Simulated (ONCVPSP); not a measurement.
## Pseudopotential generation for Au

System: gold (Au, Z = 79), core [Kr] 4d10, reference valence 4f14 5s2 5p6 5d10 6s1, valence charge 33.
Method: ONCV potential, BLYP, fully relativistic, made with ONCVPSP 4.0.1.

### Input
```
# ATOM AND REFERENCE CONFIGURATION
# atsym  z   nc   nv     iexc    psfile
  Au 79.00    9    5  -106131      upf
#
#   n    l    f
    1    0    2.00
    2    0    2.00
    2    1    6.00
    3    0    2.00
    3    1    6.00
    3    2   10.00
    4    0    2.00
    4    1    6.00
    4    2   10.00
    4    3   14.00
    5    0    2.00
    5    1    6.00
    5    2   10.00
    6    0    1.00
#
# PSEUDOPOTENTIAL AND OPTIMIZATION
# lmax
    3
#
#   l,   rc,      ep,       ncon, nbas, qcut
    0    1.40    0.00    4    7    9.90
    1    1.18    0.00    5   10    9.20
    2    1.66    0.00    4    8    9.00
    3    0.44    0.00    4    9   35.80
#
# LOCAL POTENTIAL
# lloc, lpopt,  rc(5),   dvloc0
    4    5    0.36    0.00
#
# VANDERBILT-KLEINMAN-BYLANDER PROJECTORs
# l, nproj, debl
    0    2    1.20
    1    3    1.60
    2    2    3.80
    3    3    3.30
#
# MODEL CORE CHARGE
# icmod, fcfact, rcfact
    3    2.50    1.20
#
# LOG DERIVATIVE ANALYSIS
# epsh1, epsh2, depsh
   -5.00    5.00    0.04
#
# OUTPUT GRID
# rlmax, drl
    6.00    0.01
#
# TEST CONFIGURATIONS
# ncnf
    4
# nvcnf
#   n    l    f
    5
    4    3   14.00
    5    0    2.00
    5    1    6.00
    5    2   10.00
    6    0    0.00
#
    5
    4    3   14.00
    5    0    2.00
    5    1    6.00
    5    2    9.00
    6    0    0.00
#
    5
    4    3   14.00
    5    0    2.00
    5    1    6.00
    5    2    8.00
    6    0    0.00
#
    5
    4    3   14.00
    5    0    2.00
    5    1    6.00
    5    2   10.00
    6    0    0.50
#
```

Hardware: 1 CPU thread, shared host.

Command:
```bash
oncvpspr.x < Au.dat > Au.out
```

### Output (extracts)
```
ONCVPSP  (Optimized Norm-Conservinng Vanderbilt PSeudopotential)
relativistic version 4.0.1

#   n    l    f        energy (Ha)
    1    0    2.00    -2.9643545D+03
    2    0    2.00    -5.2259989D+02
    2    1    6.00    -4.3359808D+02    -5.0108615D+02
    3    0    2.00    -1.2332326D+02
    3    1    6.00    -9.8773025D+01    -1.1366517D+02
    3    2   10.00    -7.9563166D+01    -8.2763355D+01
    4    0    2.00    -2.6754794D+01
    4    1    6.00    -1.9065979D+01    -2.2638690D+01
    4    2   10.00    -1.1674039D+01    -1.2339119D+01
    4    3   14.00    -2.9072918D+00    -3.0473660D+00
    5    0    2.00    -3.9726203D+00
    5    1    6.00    -2.0301492D+00    -2.6381241D+00
    5    2   10.00    -2.2786586D-01    -2.8390894D-01
    6    0    1.00    -2.1285973D-01

Reference configufation results
  iterations    26
  all-electron total energy (Ha)   -1.90491262D+04

Begin loop to  construct optimized pseudo wave functions
and semi-local pseudopoentials for all angular momenta

Calculating optimized projector #   1

 for l=   0

    Fraction of norm inside rc  0.930501
    Optimizing pswf for qcut=   9.89 a_B^-1,  ecut=  48.92 Ha
    Residual kinetic energy error=  6.46D-07 Ha

    Energy error per electron        Cutoff
         Ha          eV             Ha
         0.01000     0.27211       27.14
         0.00100     0.02721       33.60
         0.00010     0.00272       39.01
         0.00001     0.00027       43.25

Calculating optimized projector #   2

 for l=   0

    Fraction of norm inside rc  0.046570
    Optimizing pswf for qcut=   9.89 a_B^-1,  ecut=  48.92 Ha
    Residual kinetic energy error=  3.81D-07 Ha

    Energy error per electron        Cutoff
         Ha          eV             Ha
         0.01000     0.27211       22.35
         0.00100     0.02721       30.85
         0.00010     0.00272       37.51
         0.00001     0.00027       42.69

WARNING wellstate: negative energy specified for n= 6 l=  1
WARNING scattering state with energy  0.25000000
WARNING will be used for the first projector

   Wellstate for l =  1  n =  6 kap= -2
     eigenvalue =   0.2500
     asymptotic potential =   0.7500
     half-point radius =  3.8452

   Wellstate for l =  1  n =  7 kap= -2
     eigenvalue =   1.8500
     asymptotic potential =   2.3500
     half-point radius =  3.3800

Calculating optimized projector #   1

 for l=   1

    Fraction of norm inside rc  0.624497
    Optimizing pswf for qcut=   9.21 a_B^-1,  ecut=  42.44 Ha
    Residual kinetic energy error=  4.59D-04 Ha

    Energy error per electron        Cutoff
         Ha          eV             Ha
         0.01000     0.27211       31.39
         0.00100     0.02721       39.51
         0.00010     0.00272      100.55
         0.00001     0.00027      231.09

Calculating optimized projector #   2

 for l=   1

    Fraction of norm inside rc  0.051958
    Optimizing pswf for qcut=   9.21 a_B^-1,  ecut=  42.44 Ha
    Residual kinetic energy error=  8.73D-05 Ha

    Energy error per electron        Cutoff
         Ha          eV             Ha
         0.01000     0.27211       22.83
         0.00100     0.02721       33.71
         0.00010     0.00272       42.30
         0.00001     0.00027      191.75

Calculating optimized projector #   3

 for l=   1

    Fraction of norm inside rc  0.046551
    Optimizing pswf for qcut=   9.21 a_B^-1,  ecut=  42.44 Ha
    Residual kinetic energy error=  1.61D-04 Ha

    Energy error per electron        Cutoff
         Ha          eV             Ha
         0.01000     0.27211       25.85
         0.00100     0.02721       36.35
         0.00010     0.00272       44.07
         0.00001     0.00027      209.77

   Wellstate for l =  1  n =  6 kap=  1
     eigenvalue =  -1.0381

   Wellstate for l =  1  n =  7 kap=  1
     eigenvalue =   1.7814

Calculating optimized projector #   1

 for l=   1

    Fraction of norm inside rc  0.731121
    Optimizing pswf for qcut=   9.21 a_B^-1,  ecut=  42.44 Ha
    Residual kinetic energy error=  9.80D-04 Ha

    Energy error per electron        Cutoff
         Ha          eV             Ha
         0.01000     0.27211       32.72
         0.00100     0.02721       42.88
         0.00010     0.00272      206.28
         0.00001     0.00027      246.86

Calculating optimized projector #   2

 for l=   1

    Fraction of norm inside rc  0.048311
    Optimizing pswf for qcut=   9.21 a_B^-1,  ecut=  42.44 Ha
    Residual kinetic energy error=  1.90D-04 Ha

    Energy error per electron        Cutoff
         Ha          eV             Ha
         0.01000     0.27211       23.25
         0.00100     0.02721       36.13
         0.00010     0.00272       46.26
         0.00001     0.00027      117.76

Calculating optimized projector #   3

 for l=   1

    Fraction of norm inside rc  0.043865
    Optimizing pswf for qcut=   9.21 a_B^-1,  ecut=  42.44 Ha
    Residual kinetic energy error=  3.30D-04 Ha

    Energy error per electron        Cutoff
         Ha          eV             Ha
         0.01000     0.27211       26.24
         0.00100     0.02721       37.99
         0.00010     0.00272       61.75
         0.00001     0.00027      155.52

   Wellstate for l =  2  n =  7 kap= -3
     eigenvalue =   3.5721
     asymptotic potential =   4.0721
     half-point radius =  3.0022

Calculating optimized projector #   1

 for l=   2

    Fraction of norm inside rc  0.590777
    Optimizing pswf for qcut=   9.00 a_B^-1,  ecut=  40.46 Ha
    Residual kinetic energy error=  1.56D-08 Ha

    Energy error per electron        Cutoff
         Ha          eV             Ha
         0.01000     0.27211       15.89
         0.00100     0.02721       20.79
         0.00010     0.00272       25.02
         0.00001     0.00027       28.43

Calculating optimized projector #   2

 for l=   2

    Fraction of norm inside rc  0.113471
    Optimizing pswf for qcut=   9.00 a_B^-1,  ecut=  40.46 Ha
    Residual kinetic energy error=  9.09D-07 Ha

    Energy error per electron        Cutoff
         Ha          eV             Ha
         0.01000     0.27211       17.43
         0.00100     0.02721       22.08
         0.00010     0.00272       25.53
         0.00001     0.00027       29.84

   Wellstate for l =  2  n =  7 kap=  2
     eigenvalue =   3.5161

Calculating optimized projector #   1

 for l=   2

    Fraction of norm inside rc  0.636187
    Optimizing pswf for qcut=   9.00 a_B^-1,  ecut=  40.46 Ha
    Residual kinetic energy error=  1.11D-08 Ha

    Energy error per electron        Cutoff
         Ha          eV             Ha
         0.01000     0.27211       17.08
         0.00100     0.02721       22.29
         0.00010     0.00272       26.84
         0.00001     0.00027       30.72

Calculating optimized projector #   2

 for l=   2

    Fraction of norm inside rc  0.118250
    Optimizing pswf for qcut=   9.00 a_B^-1,  ecut=  40.46 Ha
    Residual kinetic energy error=  6.27D-07 Ha

    Energy error per electron        Cutoff
         Ha          eV             Ha
         0.01000     0.27211       18.45
         0.00100     0.02721       23.25
         0.00010     0.00272       26.80
         0.00001     0.00027       29.74

   Wellstate for l =  3  n =  5 kap= -4
     eigenvalue =   0.3927
     asymptotic potential =   0.8927
     half-point radius =  8.6531

   Wellstate for l =  3  n =  6 kap= -4
     eigenvalue =   3.6927
     asymptotic potential =   4.1927
     half-point radius =  2.5033

Calculating optimized projector #   1

 for l=   3

    Fraction of norm inside rc  0.464715
    Optimizing pswf for qcut=  35.85 a_B^-1,  ecut= 642.50 Ha
    Residual kinetic energy error=  5.73D-05 Ha

    Energy error per electron        Cutoff
         Ha          eV             Ha
         0.01000     0.27211      500.08
         0.00100     0.02721      568.68
         0.00010     0.00272      623.97
         0.00001     0.00027     1646.74

Calculating optimized projector #   2

 for l=   3

    Fraction of norm inside rc  0.000180
    Optimizing pswf for qcut=  35.85 a_B^-1,  ecut= 642.50 Ha
    Residual kinetic energy error=  2.94D-08 Ha

    Energy error per electron        Cutoff
         Ha          eV             Ha
         0.01000     0.27211       77.27
         0.00100     0.02721      243.79
         0.00010     0.00272      375.27
         0.00001     0.00027      476.96

Calculating optimized projector #   3

 for l=   3

    Fraction of norm inside rc  0.020236
    Optimizing pswf for qcut=  35.85 a_B^-1,  ecut= 642.50 Ha
    Residual kinetic energy error=  5.36D-06 Ha

    Energy error per electron        Cutoff
         Ha          eV             Ha
         0.01000     0.27211      396.92
         0.00100     0.02721      495.26
         0.00010     0.00272      571.23
         0.00001     0.00027      627.44

   Wellstate for l =  3  n =  5 kap=  3
     eigenvalue =   0.2526

   Wellstate for l =  3  n =  6 kap=  3
     eigenvalue =   3.6926

Calculating optimized projector #   1

 for l=   3

    Fraction of norm inside rc  0.476133
    Optimizing pswf for qcut=  35.85 a_B^-1,  ecut= 642.50 Ha
    Residual kinetic energy error=  6.27D-05 Ha

    Energy error per electron        Cutoff
         Ha          eV             Ha
         0.01000     0.27211      502.57
         0.00100     0.02721      570.65
         0.00010     0.00272      626.44
         0.00001     0.00027     1669.55

Calculating optimized projector #   2

 for l=   3

    Fraction of norm inside rc  0.000174
    Optimizing pswf for qcut=  35.85 a_B^-1,  ecut= 642.50 Ha
    Residual kinetic energy error=  3.10D-08 Ha

    Energy error per electron        Cutoff
         Ha          eV             Ha
         0.01000     0.27211       76.93
         0.00100     0.02721      245.16
         0.00010     0.00272      377.20
         0.00001     0.00027      478.73

Calculating optimized projector #   3

 for l=   3

    Fraction of norm inside rc  0.020174
    Optimizing pswf for qcut=  35.85 a_B^-1,  ecut= 642.50 Ha
    Residual kinetic energy error=  5.86D-06 Ha

    Energy error per electron        Cutoff
         Ha          eV             Ha
         0.01000     0.27211      399.86
         0.00100     0.02721      499.87
         0.00010     0.00272      573.23
         0.00001     0.00027      632.01

Construct Vanderbilt / Kleinmman-Bylander projectors

B matrix Hermiticity error, ll=  0  kap= -1
   1   2    6.5169D-04

  Orthonormal projector coefficients  4.0360E+01  1.5800E+01

B matrix Hermiticity error, ll=  1  kap= -2
   1   2    3.6481D-04
   1   3   -6.6002D-04
   2   3    9.6149D-05

  Orthonormal projector coefficients -9.1783E+02  3.7375E+01  3.0712E+00

B matrix Hermiticity error, ll=  1  kap=  1
   1   2    5.0683D-04
   1   3   -8.3269D-04
   2   3    1.0167D-04

  Orthonormal projector coefficients  7.1888E+01  2.7540E+01  3.4099E+00

B matrix Hermiticity error, ll=  2  kap= -3
   1   2   -5.0423D-04

  Orthonormal projector coefficients  2.2575E+01  1.2707E+00

B matrix Hermiticity error, ll=  2  kap=  2
   1   2   -5.3618D-04

  Orthonormal projector coefficients  2.3351E+01  1.2998E+00

B matrix Hermiticity error, ll=  3  kap= -4
   1   2    1.0195D-04
   1   3   -2.2632D-03
   2   3    2.3425D-05

  Orthonormal projector coefficients -1.7870E+03 -5.7988E+01 -1.4550E+01

B matrix Hermiticity error, ll=  3  kap=  3
   1   2    1.0640D-04
   1   3   -2.3467D-03
   2   3    2.3139D-05

  Orthonormal projector coefficients -1.4002E+03 -5.8004E+01 -1.4440E+01
oncvpsp_r: lschvkbb convergence ERROR, n= 4  l= 3
```

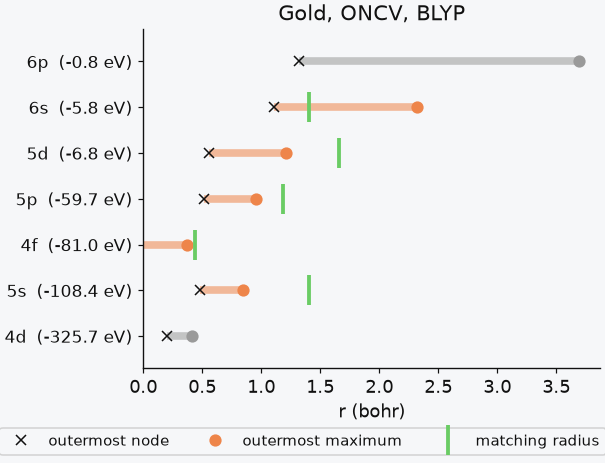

Fig. 1: Outer shells of the all-electron reference atom: each bar runs from the outermost node (or the nucleus) to the outermost maximum of u(r); the tick is the radius chosen for the pseudo-wave. Shells without a tick have no pseudo-wave of their own. Levels, nodes and maxima are from ld1.x, scalar-relativistic.

- Radii against the shells: 5s: 1.40 bohr, outside the maximum; 4f: 0.44 bohr, outside the maximum; 5p: 1.18 bohr, outside the maximum; 5d: 1.66 bohr, outside the maximum; 6s: 1.40 bohr, between node and maximum.

### Outcome

```tsv
quantity	value
outcome	ended with an error
wall time	10 s
```

### What went wrong

The generator stopped with the message “oncvpsp_r: lschvkbb convergence ERROR, n= 4 l= 3”. In words: the bound-state solver with the separable projectors failed. It was at work on the f channel when it stopped.
